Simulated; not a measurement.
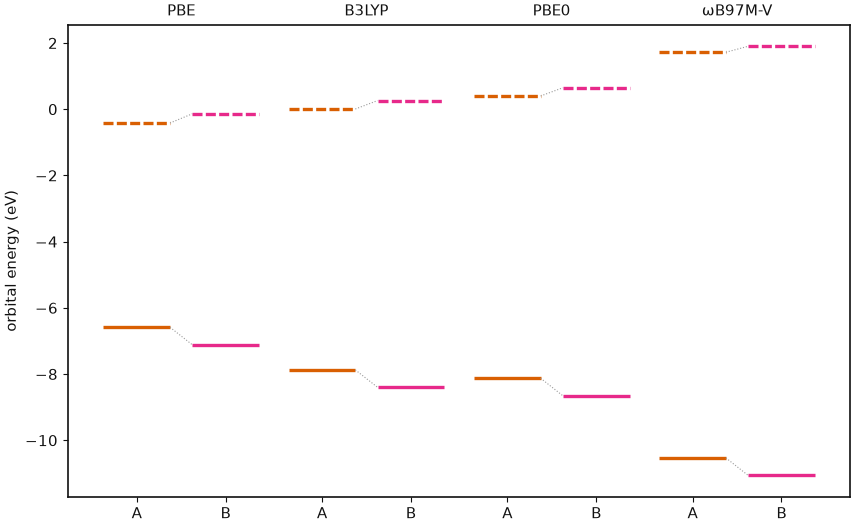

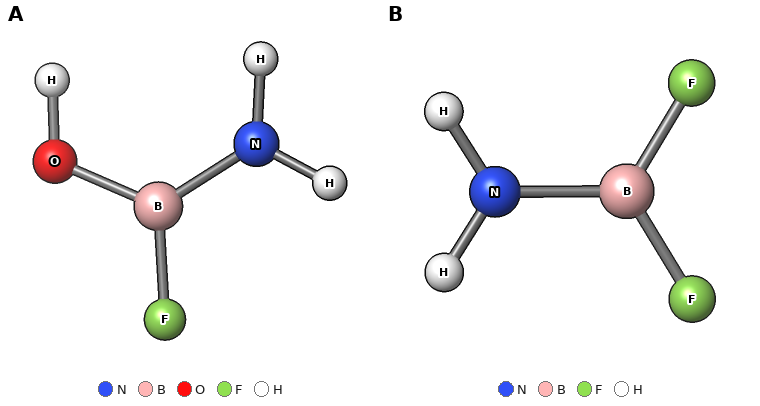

One change: A, BNH₃OF (SMILES NB(O)F), becomes B, BNH₂F₂ (SMILES NB(F)F). OH on B is replaced by F. HOMO (solid) and LUMO (dashed) computed in def2-TZVPP at PBE0-D4/def2-TZVP geometries, both minima by their frequencies, gas phase. Empty levels above zero depend strongly on the basis.

Q: What does the change do to HOMO and LUMO?

A: PBE: the HOMO falls by 0.53 eV, the LUMO rises by 0.28 eV, and the separation goes from 6.17 to 6.97 eV. B3LYP: the HOMO falls by 0.53 eV, the LUMO rises by 0.25 eV, and the separation goes from 7.88 to 8.66 eV. PBE0: the HOMO falls by 0.53 eV, the LUMO rises by 0.25 eV, and the separation goes from 8.52 to 9.30 eV. ωB97M-V: the HOMO falls by 0.53 eV, the LUMO rises by 0.18 eV, and the separation goes from 12.25 to 12.96 eV.

Q: Do the functionals agree on the effect?

A: They agree on the direction for both levels; the HOMO shift lies between −0.53 and −0.53 eV and the LUMO shift between 0.18 and 0.28 eV, while the separations themselves differ by up to 6.1 eV between functionals.
